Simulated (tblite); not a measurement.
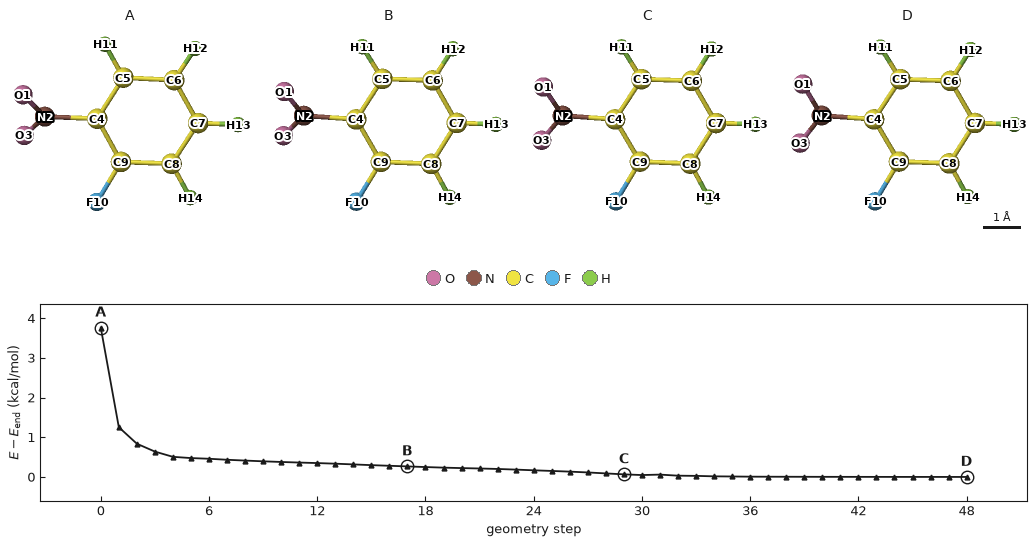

Frames of a relaxation of C6H4FNO2, marked on the history of the run. Style: ball-and-stick. Shown at a tilt.

Computed with tblite 0.8.0, GFN2-xTB geometry optimisation, gas phase. 

**Describe the path.**

After 48 geometry steps the energy has fallen by 3.76 kcal/mol. The atom that moves furthest after the best rigid fit is O1 (0.38 Å). Largest moves by element: O 0.38 Å, H 0.10 Å, F 0.07 Å, C 0.06 Å, N 0.03 Å. Some distances before and after: N2–O3 1.257 → 1.207 Å, O1–N2 1.235 → 1.212 Å, C5–C6 1.399 → 1.380 Å, C7–H13 1.095 → 1.079 Å. Among the angles between lasting bonds that change: N2–C4–C9 119.1° → 122.3°, C4–C5–H11 120.9° → 118.1°. Among other motions, torsion angles change about N2–C4 by about 20°. From step 0 to 17: O1 moves most (0.12 Å), energy −3.50 kcal/mol. From step 17 to 29: O atoms move most (0.16 Å), energy −0.20 kcal/mol. From step 29 to 48: O3 moves most (0.12 Å), energy −0.07 kcal/mol.

```json
{"step": "0", "E − E(0), kcal/mol": "0.00"}
{"step": "1", "E − E(0), kcal/mol": "-2.51"}
{"step": "2", "E − E(0), kcal/mol": "-2.93"}
{"step": "3", "E − E(0), kcal/mol": "-3.12"}
{"step": "4", "E − E(0), kcal/mol": "-3.26"}
{"step": "5", "E − E(0), kcal/mol": "-3.29"}
{"step": "6", "E − E(0), kcal/mol": "-3.30"}
{"step": "7", "E − E(0), kcal/mol": "-3.33"}
{"step": "8", "E − E(0), kcal/mol": "-3.35"}
{"step": "9", "E − E(0), kcal/mol": "-3.37"}
{"step": "10", "E − E(0), kcal/mol": "-3.39"}
{"step": "12", "E − E(0), kcal/mol": "-3.41"}
{"step": "14", "E − E(0), kcal/mol": "-3.45"}
{"step": "16", "E − E(0), kcal/mol": "-3.48"}
{"step": "18", "E − E(0), kcal/mol": "-3.51"}
{"step": "20", "E − E(0), kcal/mol": "-3.54"}
{"step": "22", "E − E(0), kcal/mol": "-3.56"}
{"step": "24", "E − E(0), kcal/mol": "-3.60"}
{"step": "26", "E − E(0), kcal/mol": "-3.63"}
{"step": "28", "E − E(0), kcal/mol": "-3.67"}
{"step": "30", "E − E(0), kcal/mol": "-3.71"}
{"step": "32", "E − E(0), kcal/mol": "-3.73"}
{"step": "34", "E − E(0), kcal/mol": "-3.75"}
{"step": "36", "E − E(0), kcal/mol": "-3.76"}
{"step": "38", "E − E(0), kcal/mol": "-3.76"}
{"step": "40", "E − E(0), kcal/mol": "-3.76"}
{"step": "42", "E − E(0), kcal/mol": "-3.76"}
{"step": "44", "E − E(0), kcal/mol": "-3.76"}
{"step": "46", "E − E(0), kcal/mol": "-3.76"}
{"step": "48", "E − E(0), kcal/mol": "-3.76"}
```

Run time: the GFN2-xTB geometry optimisation behind this (14 atoms in its input) took 0.21 s of wall time on one thread of Arm Neoverse V2, with a peak memory of 0.18 GiB. The host was shared, so the time is rough.
